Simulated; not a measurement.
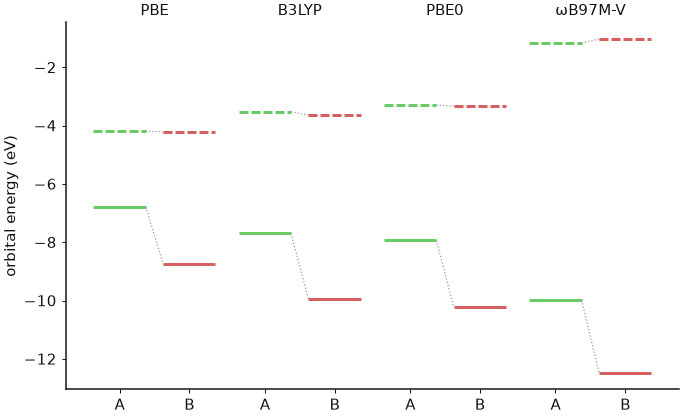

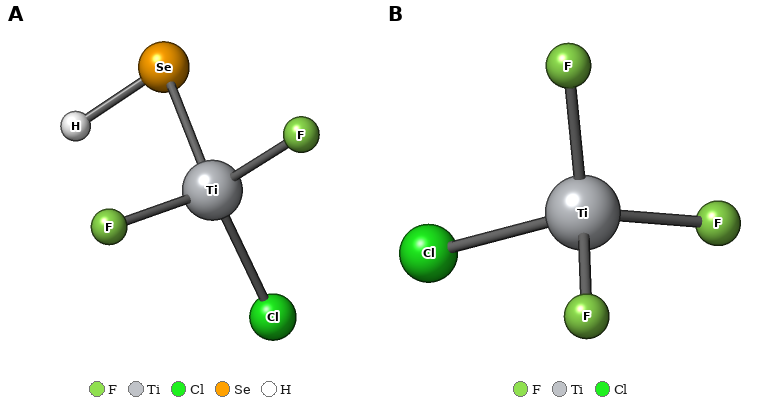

One change: A, TiHSeClF₂ (SMILES [F][Ti]([F])([Cl])[SeH]), becomes B, TiClF₃ (SMILES [F][Ti]([F])([F])[Cl]). SeH on Ti is replaced by F. HOMO (solid) and LUMO (dashed) computed in def2-TZVPP at PBE0-D4/def2-TZVP geometries, both minima by their frequencies, gas phase.

### What does the change do to HOMO and LUMO?

PBE: the HOMO falls by 1.96 eV, the LUMO falls by 0.03 eV, and the separation goes from 2.59 to 4.53 eV. B3LYP: the HOMO falls by 2.26 eV, the LUMO falls by 0.11 eV, and the separation goes from 4.16 to 6.32 eV. PBE0: the HOMO falls by 2.31 eV, the LUMO falls by 0.04 eV, and the separation goes from 4.63 to 6.89 eV. ωB97M-V: the HOMO falls by 2.50 eV, the LUMO rises by 0.14 eV, and the separation goes from 8.81 to 11.45 eV.

### Do the functionals agree on the effect?

Not on every direction; the HOMO shift lies between −2.50 and −1.96 eV and the LUMO shift between −0.11 and 0.14 eV, while the separations themselves differ by up to 6.9 eV between functionals.
